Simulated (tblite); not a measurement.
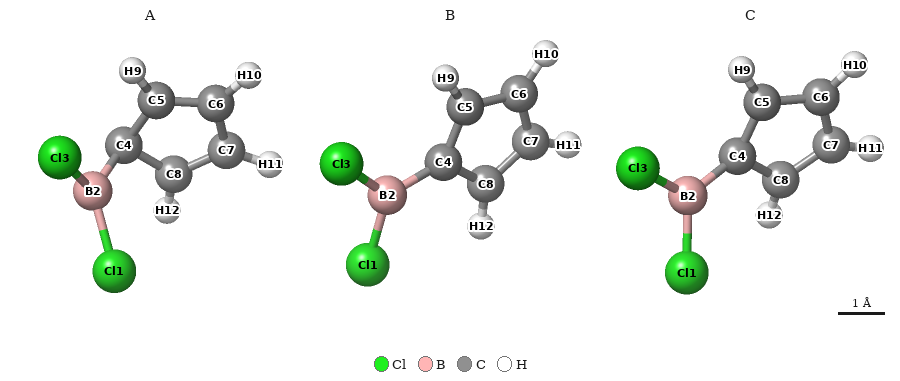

3 geometries from one relaxation of C₅H₄BCl₂ (multiplicity 2), in shuffled order. Style: ball-and-stick. Shown at a tilt.

Theory: GFN2-xTB geometry optimisation, gas phase in tblite 0.8.0. 

Order the frames from highest to lowest energy.

Answer. A, C, B. They are steps 0, 17, 69, at +130.7 kJ/mol, +20.4 kJ/mol relative to the last. The energy falls by 130.7 kJ/mol in 69 geometry steps. The atom that moves furthest after the best rigid fit is Cl1 (1.22 Å). By element the largest moves are Cl 1.22 Å, C 0.87 Å, H 0.80 Å, B 0.20 Å. Among the contacts that change: B2–Cl3 1.865 → 1.729 Å, Cl1–B2 1.849 → 1.730 Å, C5–C6 1.335 → 1.433 Å, C4–C5 1.476 → 1.380 Å. Among the angles between lasting bonds that change: B2–C4–C5 107.0° → 128.2°, B2–C4–C8 111.7° → 126.1°, C4–C5–H9 121.4° → 126.0°.

Cost: the GFN2-xTB geometry optimisation behind this (12 atoms in its input) took 0.57 s of wall time on one thread of Arm Neoverse V1, with a peak memory of 0.18 GiB. The host was shared, so the time is rough.
